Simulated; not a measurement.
# Mercury, simple cubic under BLYP: from relaxation to bulk modulus

The plan for mercury in the simple cubic structure: relax it, solve it on a dense k-mesh, then scale the cell to 7 volumes from 88 to 112 % of the relaxed one and try a fit of the equation of state. Spin polarisation is left out. The k-meshes are 11×11×11 for the relaxation; 11×11×11 for the dense run; 8×8×8 for the volumes.

Method: DFT BLYP, plane waves (420 eV) with PAW, scalar-relativistic; PAW files made under PBE, frozen cores solved again for the functional.

### Step 1. Starting point

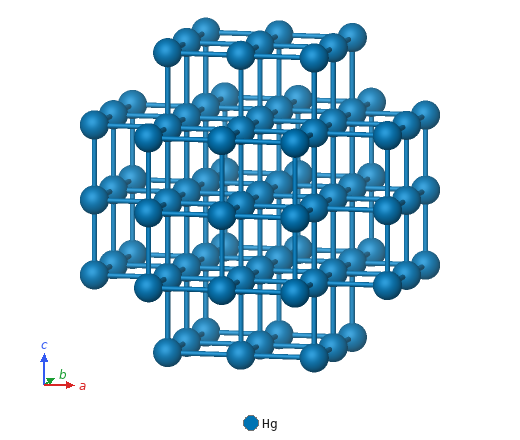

Start, viewed slightly off an axis; mercury blue. 2×2×2 cells are drawn. Any atoms on the faces are drawn again on the opposite ones, and bonded neighbours outside are added.

As a file:

```
CELL_PARAMETERS angstrom
2.92083 0.00000 0.00000
0.00000 2.92083 0.00000
0.00000 0.00000 2.92083
ATOMIC_POSITIONS crystal
Hg 0.00000 0.00000 0.00000
```

### Step 2. Relaxation of the cell

File input.yaml:

```yaml
crystal:
  lattice:
    - [2.9208326038, 0.0, 0.0]
    - [0.0, 2.9208326038, 0.0]
    - [0.0, 0.0, 2.9208326038]
  atoms:
    - { symbol: Hg, position: [0.0, 0.0, 0.0] }
hamiltonian:
  xc: blyp
  pseudopotentials:
    kind: paw
    paw:
      Hg: "pseudopotentials/Hg.paw"
basis:
  ecutwfc: 420
  fft_grid_basis: typed
kpoints:
  mp_grid: { grid: [11, 11, 11], shift: [0, 0, 0] }
magnetization:
  spin_polarized: false
scf:
  occupations: { method: fermi_dirac, width: 0.1 }
relax:
  max_steps: 60
  f_tol: 0.01
  cell: {}
output:
  write_density: true
  write_potential: true
  elf: true
  volumetric_format: npy
```

Log:

```text
Warning: RAYON_NUM_THREADS=2 ignored (pool sized by the plan → 2); use --threads N
Engine: dft, x86_64-unknown-linux-gnu
Pseudopotentials: kind: paw
Pseudopotential: Hg, paw, valence charge 20, recommended cutoff 420 eV (normal), <dir>
Functional definition: BLYP
  parameter beta = 0.0042
  parameter a = 0.04918
  parameter b = 0.132
  parameter c = 0.2533
  parameter d = 0.349
  exchange = b88_x(beta = beta)
  correlation = lyp_c(a = a, b = b, c = c, d = d)
Crystal: 1 atoms, lattice volume = 24.918 Å³
Basis set: ecut = 420 eV, 461 PW (Γ), exchange–correlation on 40×40×40 points (8 copies of the dense FFT grid, shifted against one another)
Bands: 14, of which v1, the nominal top of the filled ones, is band 10 counted from 1 (9 counted from 0)
Symmetry: 48 space group operations
Space group: Pm-3m (ITA 221), of the structure as read, at distance tolerance 2.9e-5 Å
k-points: 56 of 1331
Non-local potential: Hg, projectors of the file, l = 0: 3, l = 1: 2, l = 2: 2, l = 3: 1
PAW form: soft (Blöchl's): semilocal exchange-correlation on the pseudo side does not see the compensation charge
PAW frozen core: Hg, regenerated for the run's functional, and the local potential with it (the file was generated under x = pbe(κ = 0.804, μ = 0.2195149727645171), c = pbe(β = 0.06672455060314922))
PAW one-centre angular grid: Hg, 590 points (default); XC on 64 Gauss nodes
Initial density: superposition of atomic densities (neutral atoms: chi_scale 0, normalization atom), corrected by the library's trained network
Initial wavefunctions: pseudopotential atomic-orbital guess
Functional: x = b88, c = lyp
SCF iter   1: F=—  HF=-13840.760723 eV  |F-HF|=—  |Δ(HF+E_count)|=         —  Δρ=3.84e-3  dr2=3.69e-3  ethr=1.77e-3  ⟨swp⟩=5.2  Hψ=4039  notcnv=0
preconditioner: auto → none  [insulator: Δε(μ)=0.396 eV  Ē_g=15.351 eV  σ=0.100 eV  W_gap=0.59  n_scr=6 (ndim 8)  ℏωp=25.8 eV  f_vac=0.022  D(μ)=0.28/eV (n_scr^D=0)  ε∞_Penn≈3.8]
SCF iter   2: F=—  HF=-13840.761075 eV  |F-HF|=—  |Δ(HF+E_count)|=   3.52e-4  Δρ=2.02e-3  dr2=6.71e-4  ethr=1.84e-5  ⟨swp⟩=1.5  Hψ=1271  notcnv=0
SCF iter   3: F=—  HF=-13840.761200 eV  |F-HF|=—  |Δ(HF+E_count)|=   1.25e-4  Δρ=6.35e-4  dr2=1.04e-4  ethr=3.35e-6  ⟨swp⟩=2.6  Hψ=1295  notcnv=0
SCF iter   4: F=—  HF=-13840.761176 eV  |F-HF|=—  |Δ(HF+E_count)|=   2.34e-5  Δρ=9.16e-5  dr2=8.33e-7  ethr=5.20e-7  ⟨swp⟩=2.0  Hψ=1114  notcnv=0
SCF iter   5: F=—  HF=-13840.761205 eV  |F-HF|=—  |Δ(HF+E_count)|=   2.89e-5  Δρ=1.25e-5  dr2=3.02e-8  ethr=4.16e-9  ⟨swp⟩=2.0  Hψ=1090  notcnv=0
SCF iter   6: F=-13840.761205 eV  HF=-13840.761205 eV  |F-HF|=2.66e-10  |Δ(HF+E_count)|=  8.91e-11  Δρ=8.11e-7  dr2=4.73e-11  ethr=1.51e-10  ⟨swp⟩=4.9  Hψ=4065  notcnv=0
SCF 1 converged in 6 iterations: F = -13840.761205 eV  dr2 = 4.73e-11
relax step   1: F+E_penalty+E_count = -13840.76120525 eV  Δ(F+E_penalty+E_count) = +0.000e0 eV  max|allowed force component| = 0.000e0 eV/Å  Δτ_max = 0.0000 Å  P = +11.031 GPa  Ω = 24.918 Å³  (6 SCF iters, dr2 threshold 1.00e-7 eV, accepted)
[... from here on, the SCF cycles and remarks between the steps are left out, and one step in 2 is shown ...]
relax step   2: F+E_penalty+E_count = -13840.93189002 eV  Δ(F+E_penalty+E_count) = -1.707e-1 eV  max|allowed force component| = 0.000e0 eV/Å  Δτ_max = 0.0000 Å  P = +4.513 GPa  Ω = 28.743 Å³  energy of the carried Pulay correction = -1.295e-3 eV  (6 SCF iters, dr2 threshold 1.00e-7 eV, accepted)
relax step   4: F+E_penalty+E_count = -13841.02571317 eV  Δ(F+E_penalty+E_count) = -2.739e-2 eV  max|allowed force component| = 0.000e0 eV/Å  Δτ_max = 0.0000 Å  P = -0.305 GPa  Ω = 36.784 Å³  energy of the carried Pulay correction = -3.502e-3 eV  (6 SCF iters, dr2 threshold 1.00e-7 eV, accepted)
relax step   6: F+E_penalty+E_count = -13841.02624042 eV  Δ(F+E_penalty+E_count) = -4.375e-5 eV  max|allowed force component| = 0.000e0 eV/Å  Δτ_max = 0.0000 Å  P = +0.007 GPa  Ω = 36.329 Å³  energy of the carried Pulay correction = -3.392e-3 eV  (4 SCF iters, dr2 threshold 4.84e-8 eV, accepted)
relax step   8: F+E_penalty+E_count = -13841.06028632 eV  Δ(F+E_penalty+E_count) = -1.352e-2 eV  max|allowed force component| = 0.000e0 eV/Å  Δτ_max = 0.0000 Å  P = +0.984 GPa  Ω = 38.286 Å³  energy of the carried Pulay correction = -4.286e-4 eV  (5 SCF iters, dr2 threshold 1.00e-7 eV, accepted)
relax step  10: F+E_penalty+E_count = -13841.10834601 eV  Δ(F+E_penalty+E_count) = -1.994e-2 eV  max|allowed force component| = 0.000e0 eV/Å  Δτ_max = 0.0000 Å  P = +0.307 GPa  Ω = 48.834 Å³  energy of the carried Pulay correction = -2.232e-3 eV  (5 SCF iters, dr2 threshold 1.00e-7 eV, accepted)
relax step  12: F+E_penalty+E_count = -13841.10983519 eV  Δ(F+E_penalty+E_count) = -1.489e-3 eV  max|allowed force component| = 0.000e0 eV/Å  Δτ_max = 0.0000 Å  P = +0.063 GPa  Ω = 50.260 Å³  energy of the carried Pulay correction = -2.427e-3 eV  (6 SCF iters, accepted)
relax step  14: F+E_penalty+E_count = -13841.11917361 eV  Δ(F+E_penalty+E_count) = -9.316e-3 eV  max|allowed force component| = 0.000e0 eV/Å  Δτ_max = 0.0000 Å  P = +0.502 GPa  Ω = 50.591 Å³  stress off target by 5.02e-1 GPa  SCF on the basis re-selected at this cell (its energy is not comparable with the rows above)  (8 SCF iters)
relax step  16: F+E_penalty+E_count = -13841.13823138 eV  Δ(F+E_penalty+E_count) = -1.077e-2 eV  max|allowed force component| = 0.000e0 eV/Å  Δτ_max = 0.0000 Å  P = +0.216 GPa  Ω = 60.124 Å³  energy of the carried Pulay correction = -1.218e-3 eV  (5 SCF iters, dr2 threshold 1.00e-7 eV, accepted)
relax step  18: F+E_penalty+E_count = -13841.14238721 eV  Δ(F+E_penalty+E_count) = -9.551e-5 eV  max|allowed force component| = 0.000e0 eV/Å  Δτ_max = 0.0000 Å  P = +0.014 GPa  Ω = 66.157 Å³  energy of the carried Pulay correction = -1.834e-3 eV  (6 SCF iters, accepted)
relax step  20: F+E_penalty+E_count = -13841.14546192 eV  Δ(F+E_penalty+E_count) = -3.088e-3 eV  max|allowed force component| = 0.000e0 eV/Å  Δτ_max = 0.0000 Å  P = +0.132 GPa  Ω = 66.430 Å³  stress off target by 1.32e-1 GPa  SCF on the basis re-selected at this cell (its energy is not comparable with the rows above)  (10 SCF iters)
relax step  22: F+E_penalty+E_count = -13841.15125389 eV  Δ(F+E_penalty+E_count) = -3.991e-3 eV  max|allowed force component| = 0.000e0 eV/Å  Δτ_max = 0.0000 Å  P = +0.091 GPa  Ω = 76.653 Å³  energy of the carried Pulay correction = -1.127e-3 eV  (5 SCF iters, dr2 threshold 3.35e-8 eV, accepted)
relax step  24: F+E_penalty+E_count = -13841.15343971 eV  Δ(F+E_penalty+E_count) = +1.991e-4 eV  max|allowed force component| = 0.000e0 eV/Å  Δτ_max = 0.0000 Å  P = -0.024 GPa  Ω = 86.675 Å³  energy of the carried Pulay correction = -2.013e-3 eV  (6 SCF iters, accepted)
relax step  26: F+E_penalty+E_count = -13841.15679475 eV  Δ(F+E_penalty+E_count) = -7.435e-4 eV  max|allowed force component| = 0.000e0 eV/Å  Δτ_max = 0.0000 Å  P = +0.057 GPa  Ω = 89.489 Å³  energy of the carried Pulay correction = -2.564e-4 eV  (4 SCF iters, dr2 threshold 8.23e-9 eV, accepted)
relax step  28: F+E_penalty+E_count = -13841.16142088 eV  Δ(F+E_penalty+E_count) = -2.173e-3 eV  max|allowed force component| = 0.000e0 eV/Å  Δτ_max = 0.0000 Å  P = +0.029 GPa  Ω = 107.693 Å³  energy of the carried Pulay correction = -1.640e-3 eV  (5 SCF iters, dr2 threshold 8.36e-9 eV, accepted)
relax step  29: F+E_penalty+E_count = -13841.16242634 eV  Δ(F+E_penalty+E_count) = -1.005e-3 eV  max|allowed force component| = 0.000e0 eV/Å  Δτ_max = 0.0000 Å  P = +0.043 GPa  Ω = 107.693 Å³  stress off target by 4.26e-2 GPa  SCF on the basis re-selected at this cell (its energy is not comparable with the rows above)  (10 SCF iters)
[... 1 line left out ...]
WARN: The output density's exchange-correlation potential varies sharply where the density is thin. Do not read a vacuum level from v_tot or v_xc, or from such a field of the output density. On a cell that repeats whose density bears no net charge and no dipole along the vacuum's axis use v_es (v_loc + v_h of the components); under efield.dipole_correction with no amplitude use v_es + v_field, which holds any external_charges[].barrier, or the levels of the report's work_function block, which leave it out; under a non-zero efield.amplitude the vacuum is tilted and has no level; on a cell that repeats and bears such a dipole with no correction it is tilted too, and efield.dipole_correction with no amplitude gives each side of its ramp a level where efield: is served; in a cell that repeats whose density bears a net charge (total_charge, or a fill off its count) it is curved and has none; of a slab under crystal.periodic whose density bears no net charge use v_es, which has a level on each side, short of where the two are joined; of another it falls or rises all the way out and has none; of a slab beside external_charges read slab_vacuum_level instead, which it has where they leave it neutral. The grid or the basis barely resolves most such structure, and the values can differ between equally converged runs; as a rule a tighter scf.convergence.dr2_threshold does not remove it. Where the density itself ripples (under the LDA too) a higher basis.ecutwfc lessens it. The files hold the spikes' plane waves up to the density's cutoff. Files: v_tot_of_output_density and the like, and their columns of v_z.tsv (output.write_potential); v_xc_of_output_density and the like, and their columns of v_comp_z.tsv (output.write_potential_components). Measured: with its Gaussian average of σ = 0.25 Å subtracted twice, the exchange-correlation potential is over 0.1 eV at 2177 of the grid points where the equally averaged density (valence and model cores) is under 1e-3 e/Å³, and 9.59 eV at the most among them, at an averaged density of 1.6e-4 e/Å³. The input density's (outcome.potential() and, of a run that writes arrays, v_tot and v_xc) is over 0.1 eV, so measured, at 2177 points of its own thin density, 9.59 eV at the most. See output.write_potential in the manual, Limitations
SCF converged after 10 iterations
Free energy (F): -13841.162426 eV
Harris-Foulkes:  -13841.162426 eV  (|F-HF|=7.28e-12)
Internal energy: -13841.162426 eV  (E = F + TS)
E sigma→0 (E₀):  -13841.162426 eV
Fermi energy:    -0.113091 eV
--- Per-component energies (eV) ---
  E_band       = -661.312312
  E_kinetic    = 605.021637
  E_local      = -4573.680229  (includes V_loc(G=0)·N_el)
  E_nonlocal   = 69.831003
  E_hartree    = 1968.745079
  E_xc         = -217.199831
  E_vxc        = -257.163962  (∫ρ·V_xc dr)
  E_paw        = -9976.552900  (= ΣΔE_a)
  E_vpaw       = -442.811827  (= ΣTr[D̂ρ^β])
  E_aug_tail   = 0.000894  (compensation charges beyond the density's cutoff)
  E_ewald      = -1717.478288
  E_core_change = 0.150209  (= ΣΔE_core)
  E_smearing   = -0.000000  (= −TS)
  E_closure    = 0.000000  (closes the sum)
  Σ components = -13841.162426   (vs F -13841.162426, Δ=0.00e0)
--- Forces (eV/Å), atoms counted from 1 ---
  atom   1  Hg     0.00000000     0.00000000     0.00000000
  max |Σ_I F_I| component: 3.34e-33 eV/Å
--- Stress (GPa, compression-positive) ---
        0.042589      -0.000000      -0.000000
       -0.000000       0.042589      -0.000000
       -0.000000      -0.000000       0.042589
  P = ⅓ Tr σ = 0.0426 GPa (0.426 kbar)
--- Band table (eV; the first three rows and the last of 56) ---
  k-point 0: bands = ["-113.7816", "-62.1556", "-62.1556", "-62.1556", "-5.6094", "-5.6094", "-5.5338", "-5.5338", "-5.5338", "-3.2677", "4.8284", "4.8284", "4.8284", "5.6626"]
  k-point 1: bands = ["-113.7816", "-62.1556", "-62.1556", "-62.1556", "-5.6091", "-5.6043", "-5.5354", "-5.5354", "-5.5336", "-3.2372", "4.2664", "4.8665", "4.8665", "6.0191"]
  k-point 2: bands = ["-113.7816", "-62.1556", "-62.1556", "-62.1556", "-5.6083", "-5.5908", "-5.5398", "-5.5398", "-5.5333", "-3.1507", "3.4271", "4.9741", "4.9741", "6.3940"]
  k-point 55: bands = ["-113.7816", "-62.1557", "-62.1557", "-62.1557", "-5.5773", "-5.5772", "-5.5772", "-5.5054", "-5.5054", "-2.0045", "3.1333", "3.1578", "3.1578", "6.6224"]
--- Relaxed structure (24 steps of the walk, 23 accepted, 5 SCFs on fresh bases) ---
  F+E_penalty+E_count = -13841.16242634 eV   max|allowed force component| = 0.000e0 eV/Å   (the final SCF, on the basis selected at the relaxed cell)
  cell:  # Å, volume = 107.6927 Å³
    - [4.757682015063802, -1.6193860949056013e-32, 8.955574241400647e-33]
    - [-4.7024789475455e-33, 4.757682015063801, 8.34569642567802e-34]
    - [8.891376576587737e-33, 9.629649721936176e-35, 4.757682015063802]
  atoms:
    - { symbol: Hg, position: [0.0, 0.0, 0.0] }
```

It took 25 s on 2 threads of Intel Xeon Platinum 8259CL at 2.50GHz (Skylake/Cascade Lake), shared host; peak memory 0.52 GiB.

The steps of the relaxation:

```
step  energy change (meV/atom)  largest force (eV/Å)  pressure (GPa)  volume (Å³/atom)  accepted
   1                      0.00                0.0000           11.03            24.918       yes
   2                   -170.68                0.0000            4.51            28.743       yes
   3                   -237.12                0.0000            2.10            32.148       yes
   4                   -264.51                0.0000           -0.30            36.784       yes
   5                   -264.99                0.0000            0.14            36.125       yes
   6                   -265.04                0.0000            0.01            36.329       yes
   7                   -285.56                0.0000            1.33            36.329       yes
   8                   -299.08                0.0000            0.98            38.286       yes
   9                   -327.20                0.0000            0.83            43.346       yes
  10                   -347.14                0.0000            0.31            48.834       yes
  11                   -344.34                0.0000           -0.55            53.035        no
  12                   -348.63                0.0000            0.06            50.260       yes
  13                   -348.65                0.0000            0.00            50.591       yes
  14                   -357.97                0.0000            0.50            50.591       yes
  15                   -366.26                0.0000            0.38            53.803       yes
  16                   -377.03                0.0000            0.22            60.124       yes
  17                   -381.09                0.0000           -0.02            66.921       yes
  18                   -381.18                0.0000            0.01            66.157       yes
  19                   -381.17                0.0000            0.00            66.430       yes
  20                   -384.26                0.0000            0.13            66.430       yes
  21                   -386.06                0.0000            0.12            69.201       yes
  22                   -390.05                0.0000            0.09            76.653       yes
  23                   -392.43                0.0000            0.02            84.623       yes
  24                   -392.23                0.0000           -0.02            86.675       yes
  25                   -394.85                0.0000            0.06            86.675       yes
  26                   -395.59                0.0000            0.06            89.489       yes
  27                   -398.04                0.0000            0.06            98.310       yes
  28                   -400.22                0.0000            0.03           107.693       yes
  29                   -401.22                0.0000            0.04           107.693       yes
```

Steps that repeat a cell are solved on a basis chosen anew, so their changes of energy are no gain of the relaxation.

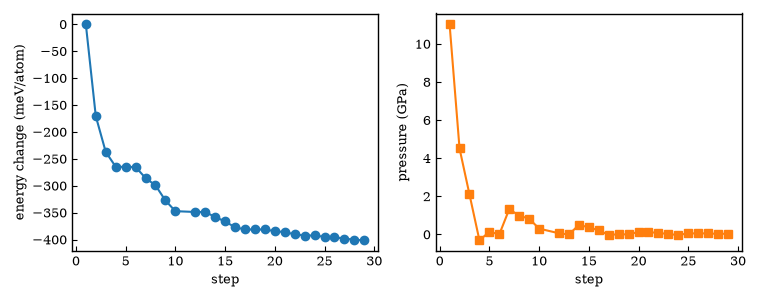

Energy and pressure over the accepted steps.

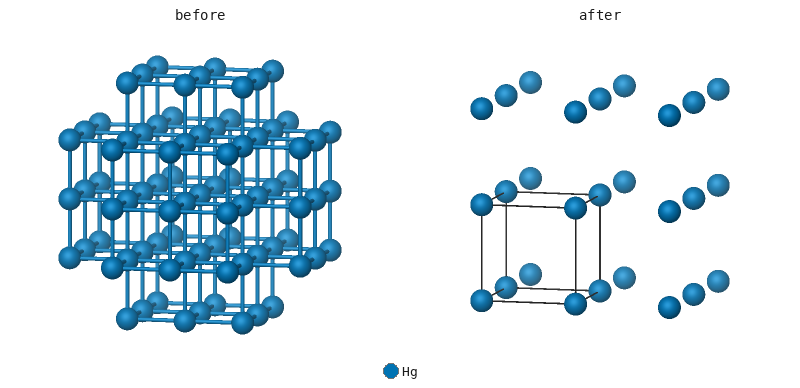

The structure before (left) and after (right), drawn at the same scale. The cells drawn are those of the first picture.

The cell of the run, before and after:

|  | before | after | change |
| --- | --- | --- | --- |
| a (Å) | 2.921 | 4.758 | +62.9 % |
| b (Å) | 2.921 | 4.758 | +62.9 % |
| c (Å) | 2.921 | 4.758 | +62.9 % |
| volume (Å³/atom) | 24.918 | 107.693 | +332.2 % |
| shortest distance (Å) | 2.921 | 4.758 | +62.9 % |
| space group (spins left aside) | Pm-3m | Pm-3m | same |

### Step 3. Single point on a dense mesh

input.yaml: that of step 2 with these lines changed.

```diff
@@ -2,5 +2,5 @@
   lattice:
-    - [2.9208326038, 0.0, 0.0]
-    - [0.0, 2.9208326038, 0.0]
-    - [0.0, 0.0, 2.9208326038]
+    - [4.7576820151, 0.0, 0.0]
+    - [0.0, 4.7576820151, 0.0]
+    - [0.0, 0.0, 4.7576820151]
   atoms:
@@ -22,6 +22,2 @@
   occupations: { method: fermi_dirac, width: 0.1 }
-relax:
-  max_steps: 60
-  f_tol: 0.01
-  cell: {}
 output:
```

Log, shortened:

```text
Warning: RAYON_NUM_THREADS=2 ignored (pool sized by the plan → 2); use --threads N
[...]
[... 3 set-up lines as earlier in the session ...]
[...]
Crystal: 1 atoms, lattice volume = 107.693 Å³
Basis set: ecut = 420 eV, 2103 PW (Γ), exchange–correlation on 64×64×64 points (8 copies of the dense FFT grid, shifted against one another)
Bands: 14, of which v1, the nominal top of the filled ones, is band 10 counted from 1 (9 counted from 0)
[... 1 set-up line as earlier in the session ...]
Space group: Pm-3m (ITA 221), of the structure as read, at distance tolerance 4.8e-5 Å
k-points: 56 of 1331
[...]
SCF iter   1: F=—  HF=-13841.164528 eV  |F-HF|=—  |Δ(HF+E_count)|=         —  Δρ=2.36e-3  dr2=7.17e-3  ethr=1.77e-3  ⟨swp⟩=4.4  Hψ=3959  notcnv=0
[...]
SCF iter   6: F=-13841.162426 eV  HF=-13841.162426 eV  |F-HF|=8.40e-10  |Δ(HF+E_count)|=   5.69e-8  Δρ=5.26e-7  dr2=4.39e-10  ethr=2.76e-10  ⟨swp⟩=1.0  Hψ=2310  notcnv=0
[...]
WARN: The output density's exchange-correlation potential varies sharply where the density is thin. Do not read a vacuum level from v_tot or v_xc, or from such a field of the output density. On a cell that repeats whose density bears no net charge and no dipole along the vacuum's axis use [...]
SCF converged after 6 iterations
Free energy (F): -13841.162426 eV
[...]
E sigma→0 (E₀):  -13841.162426 eV
Fermi energy:    -0.113098 eV
[...]
--- Band table (eV; the first three rows and the last of 56) ---
  k-point 0: bands = ["-113.7816", "-62.1557", "-62.1557", "-62.1557", "-5.6094", "-5.6094", "-5.5338", "-5.5338", "-5.5338", "-3.2677", "4.8284", "4.8284", "4.8284", "5.6626"]
[...]
```

Wall time 2.1 s (2 threads of Intel Xeon Platinum 8259CL at 2.50GHz (Skylake/Cascade Lake), shared host); peak memory 0.5 GiB.

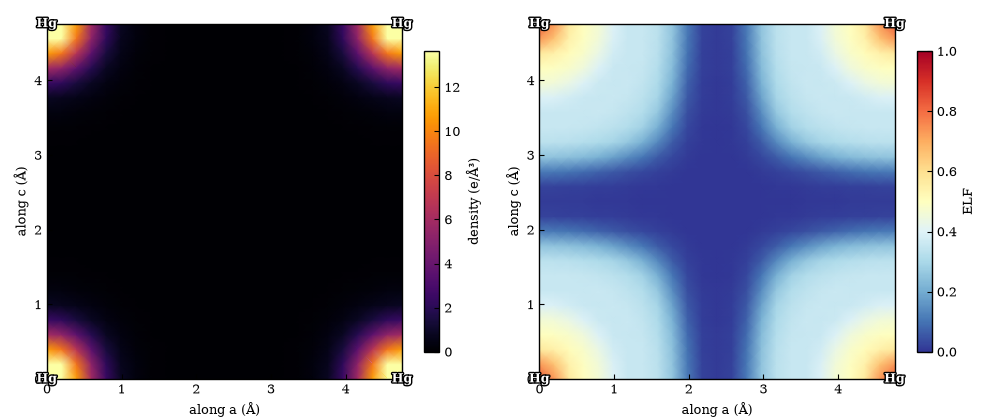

Density (left) and ELF (right) in a lattice plane of the grid's cell (edges 4.76 and 4.76 Å, at 0.000 of the third edge), which holds Hg. Only atoms in the plane are labelled; the density scale stops at 13.63 e/Å³. Both are smooth fields of the valence electrons: close to the nuclei they are not physical.

### Step 4. The cell scaled to 88 % of its volume

File input.yaml:

```yaml
crystal:
  lattice:
    - [4.5592104161, 0.0, 0.0]
    - [0.0, 4.5592104161, 0.0]
    - [0.0, 0.0, 4.5592104161]
  atoms:
    - { symbol: Hg, position: [0.0, 0.0, 0.0] }
hamiltonian:
  xc: blyp
  pseudopotentials:
    kind: paw
    paw:
      Hg: "pseudopotentials/Hg.paw"
basis:
  ecutwfc: 420
  fft_grid_basis: typed
kpoints:
  mp_grid: { grid: [8, 8, 8], shift: [0, 0, 0] }
magnetization:
  spin_polarized: false
scf:
  occupations: { method: fermi_dirac, width: 0.1 }
  lower_state_search: "off"
output:
  stress: true
```

Log, shortened:

```text
Warning: RAYON_NUM_THREADS=2 ignored (pool sized by the plan → 2); use --threads N
[...]
[... 3 set-up lines as earlier in the session ...]
[...]
Crystal: 1 atoms, lattice volume = 94.770 Å³
Basis set: ecut = 420 eV, 1863 PW (Γ), exchange–correlation on 64×64×64 points (8 copies of the dense FFT grid, shifted against one another)
Bands: 14, of which v1, the nominal top of the filled ones, is band 10 counted from 1 (9 counted from 0)
[... 1 set-up line as earlier in the session ...]
Space group: Pm-3m (ITA 221), of the structure as read, at distance tolerance 4.6e-5 Å
k-points: 35 of 512
[...]
SCF iter   1: F=—  HF=-13841.160294 eV  |F-HF|=—  |Δ(HF+E_count)|=         —  Δρ=2.44e-3  dr2=6.16e-3  ethr=1.77e-3  ⟨swp⟩=4.4  Hψ=2507  notcnv=0
[...]
SCF iter   6: F=-13841.158735 eV  HF=-13841.158735 eV  |F-HF|=5.05e-9  |Δ(HF+E_count)|=   3.28e-8  Δρ=1.04e-6  dr2=1.71e-9  ethr=5.00e-10  ⟨swp⟩=4.0  Hψ=1465  notcnv=0
[...]
SCF converged after 6 iterations
Free energy (F): -13841.158735 eV
[...]
E sigma→0 (E₀):  -13841.158735 eV
Fermi energy:    0.448154 eV
[...]
--- Stress (GPa, compression-positive) ---
        0.049282       0.000000       0.000000
       -0.000000       0.049282      -0.000000
        0.000000       0.000000       0.049282
  P = ⅓ Tr σ = 0.0493 GPa (0.493 kbar)
```

Run time: 1.1 s. Hardware: 2 threads of Intel Xeon Platinum 8259CL at 2.50GHz (Skylake/Cascade Lake), shared host; peak memory 0.43 GiB.

[end of part 1 of 2]
